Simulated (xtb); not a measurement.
# One shape, several levels: BGeH3O2 (SMILES [OH][GeH]1[BH][O]1)

We compute a comparison of 3 runs (GFN2-xTB, GFN0-xTB, GFN1-xTB) of BGeH3O2. 

Program for the calculation: xtb 6.7.1.

## (1) The structure to begin with

BGeH3O2 has 7 atoms, charge 0, and is taken as a singlet. SMILES: `[OH][GeH]1[BH][O]1`. Geometry: relaxed at PBE0-D4/def2-TZVP. This is one conformer, not always the lowest.

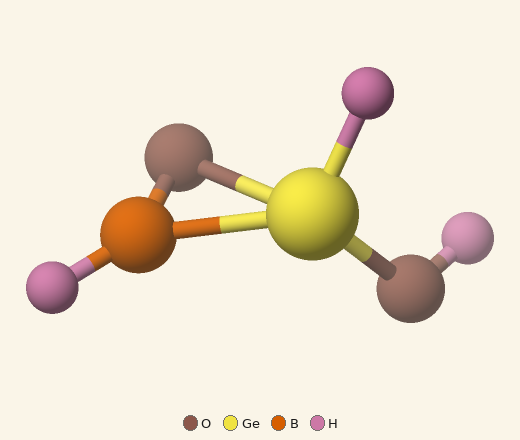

Viewed from a chosen angle; oxygen brown, germanium yellow, boron orange, hydrogen pink.

## (2) Energy and gradient at GFN2-xTB (run 1)

Input file detailed.inp:

```
$chrg 0
$spin 0
$end
```

Input file struc.xyz:

```xyz
7

O     -1.03290000     0.63740000    -1.35640000
Ge     0.13980000     0.69490000    -0.02660000
B      1.17500000    -1.03670000     0.32440000
O      0.02520000    -1.15610000     0.87530000
H     -1.92050000     0.89000000    -1.08980000
H     -0.51810000     1.52050000     1.10340000
H      2.19260000    -1.61800000     0.12400000
```

Launch:

```sh
$ xtb --grad -I detailed.inp --json --gfn2 -- struc.xyz > run.log
```

Output:

```text
* xtb version 6.7.1
[...]
          :  # basis functions                  25          :
[...]
          :  # electrons                        22          :
[...]
          :  Hamiltonian                  GFN2-xTB          :
[...]
          :  net charge                          0          :
          :  unpaired electrons                  0          :
[...]
   *** convergence criteria satisfied after 15 iterations ***
[...]
         ::                     SUMMARY                     ::
         :::::::::::::::::::::::::::::::::::::::::::::::::::::
         :: total energy             -12.877387648665 Eh    ::
         :: gradient norm              0.061985735911 Eh/a0 ::
         :: HOMO-LUMO gap              3.987136309931 eV    ::
         ::.................................................::
         :: SCC energy               -12.941954403110 Eh    ::
         :: -> isotropic ES            0.060027036245 Eh    ::
         :: -> anisotropic ES         -0.001905232462 Eh    ::
         :: -> anisotropic XC          0.000649273343 Eh    ::
         :: -> dispersion             -0.003051758235 Eh    ::
         :: repulsion energy           0.064566754445 Eh    ::
         :: add. restraining           0.000000000000 Eh    ::
         :: total charge               0.000000000000 e     ::
         :::::::::::::::::::::::::::::::::::::::::::::::::::::
[...]
        11        2.0000           -0.3834231             -10.4335 (HOMO)
        12                         -0.2368986              -6.4463 (LUMO)
[...]
          | TOTAL ENERGY              -12.877387648665 Eh   |
          | GRADIENT NORM               0.061985735911 Eh/α |
          | HOMO-LUMO GAP               3.987136309931 eV   |
           -------------------------------------------------
[...]
```

Standard error:

```text
normal termination of xtb
```

Run time: 0.061 s. Hardware: 1 thread of Intel Xeon Platinum 8375C at 2.90GHz (Ice Lake), shared host.

## (3) Energy and forces at GFN0-xTB (run 2)

Input file struc.tmol:

```
$coord
     -1.951898114126      1.204511431836     -2.563224515442  o
      0.264183712223      1.313170684002     -0.050266714915  ge
      2.220428196435     -1.959079073400      0.613027154829  b
      0.047621098341     -2.184712372680      1.654077276885  o
     -3.629219022344      1.681856250917     -2.059423530617  h
     -0.979067105169      2.873328572493      2.085123805912  h
      4.143413500854     -3.057576869644      0.234326039454  h
$end
```

Launch:

```sh
$ xtb struc.tmol --grad --gfn0 -u 0 > run.log 2> xtb.err
```

Output:

```text
* xtb version 6.7.1
[...]
          :  # basis functions                  28          :
[...]
          :  # electrons                        22          :
[...]
 Zeroth order Hamiltonian       ...        0 min,  0.000 sec ( 11.711%)
[...]
         ::                     SUMMARY                     ::
         :::::::::::::::::::::::::::::::::::::::::::::::::::::
         :: total energy             -11.507419515416 Eh    ::
         :: gradient norm              0.061149205713 Eh/a0 ::
         :: HOMO-LUMO gap              3.740947156037 eV    ::
         ::.................................................::
         :: H0 energy                -11.431911838117 Eh    ::
         :: repulsion energy           0.077736529606 Eh    ::
         :: electrostat energy        -0.145901483464 Eh    ::
         :: -> Gsolv                   0.000000000000 Eh    ::
         ::    -> Gsasa                0.000000000000 Eh    ::
         ::    -> Gshift               0.000000000000 Eh    ::
         :: dispersion energy         -0.001293958107 Eh    ::
         :: short-range corr.         -0.006048765334 Eh    ::
         :: add. restraining           0.000000000000 Eh    ::
         :: total charge               0.000000000000 e     ::
         :::::::::::::::::::::::::::::::::::::::::::::::::::::
[...]
        11        2.0000           -0.3882893             -10.5659 (HOMO)
        12                         -0.2508120              -6.8249 (LUMO)
[...]
          | TOTAL ENERGY              -11.507419515416 Eh   |
          | GRADIENT NORM               0.061149205713 Eh/α |
          | HOMO-LUMO GAP               3.740947156037 eV   |
           -------------------------------------------------
[...]
```

Standard error:

```text
normal termination of xtb
```

Wall time 0.068 s (1 thread of Intel Xeon Platinum 8375C at 2.90GHz (Ice Lake), shared host).

## (4) Energy and forces at GFN1-xTB (run 3)

Input file coord:

```
$coord
     -1.951898114126      1.204511431836     -2.563224515442  o
      0.264183712223      1.313170684002     -0.050266714915  ge
      2.220428196435     -1.959079073400      0.613027154829  b
      0.047621098341     -2.184712372680      1.654077276885  o
     -3.629219022344      1.681856250917     -2.059423530617  h
     -0.979067105169      2.873328572493      2.085123805912  h
      4.143413500854     -3.057576869644      0.234326039454  h
$end
```

Launch:

```sh
$ xtb --grad --gfn 1 --json -- coord > out.txt 2> xtb.err
```

Output:

```text
* xtb version 6.7.1
[...]
          :  # basis functions                  28          :
[...]
          :  # electrons                        22          :
[...]
          :  Hamiltonian                  GFN1-xTB          :
[...]
          :  net charge                          0          :
          :  unpaired electrons                  0          :
[...]
   *** convergence criteria satisfied after 12 iterations ***
[...]
         ::                     SUMMARY                     ::
         :::::::::::::::::::::::::::::::::::::::::::::::::::::
         :: total energy             -14.095063961599 Eh    ::
         :: gradient norm              0.049626548631 Eh/a0 ::
         :: HOMO-LUMO gap              3.785117657659 eV    ::
         ::.................................................::
         :: SCC energy               -14.179486129945 Eh    ::
         :: -> electrostatic           0.098281177860 Eh    ::
         :: repulsion energy           0.086019228716 Eh    ::
         :: dispersion energy         -0.001597060370 Eh    ::
         :: halogen bond corr.         0.000000000000 Eh    ::
         :: add. restraining           0.000000000000 Eh    ::
         :: total charge               0.000000000000 e     ::
         :::::::::::::::::::::::::::::::::::::::::::::::::::::
[...]
        11        2.0000           -0.3993404             -10.8666 (HOMO)
        12                         -0.2602399              -7.0815 (LUMO)
[...]
          | TOTAL ENERGY              -14.095063961599 Eh   |
          | GRADIENT NORM               0.049626548631 Eh/α |
          | HOMO-LUMO GAP               3.785117657659 eV   |
           -------------------------------------------------
[...]
```

Standard error:

```text
normal termination of xtb
```

Wall time 0.049 s (1 thread of Intel Xeon Platinum 8375C at 2.90GHz (Ice Lake), shared host).

## (5) The series

```csv
run,level,energy (Eh),dipole moment (D),HOMO energy (eV),LUMO energy (eV),wall time
1,GFN2-xTB,-12.877388,0.89,-10.43,-6.45,0.061 s
2,GFN0-xTB,-11.507420,1.64,-10.57,-6.82,0.068 s
3,GFN1-xTB,-14.095064,1.43,-10.87,-7.08,0.049 s
```

## (6) Summary of results

| quantity | value |
| --- | --- |
| run 3: total energy | -14.09506 Eh |
| run 3: dipole moment | 1.43 D |
| run 3: HOMO energy | -10.87 eV |
| run 3: LUMO energy | -7.08 eV |
| run 3: HOMO–LUMO gap | 3.79 eV |
| run 3: dispersion energy | -4.19 kJ/mol |
| run 3: largest force on an atom | 1.908 eV/Å |

The dipole moment (its size) runs from 0.89 D (GFN2-xTB) to 1.64 D (GFN0-xTB). The HOMO–LUMO gap runs from 3.74 eV (GFN0-xTB) to 3.99 eV (GFN2-xTB). Force-field and semi-empirical energies have zeros of their own, so their totals don't compare. All runs together took 0.18 s, the longest 0.068 s.
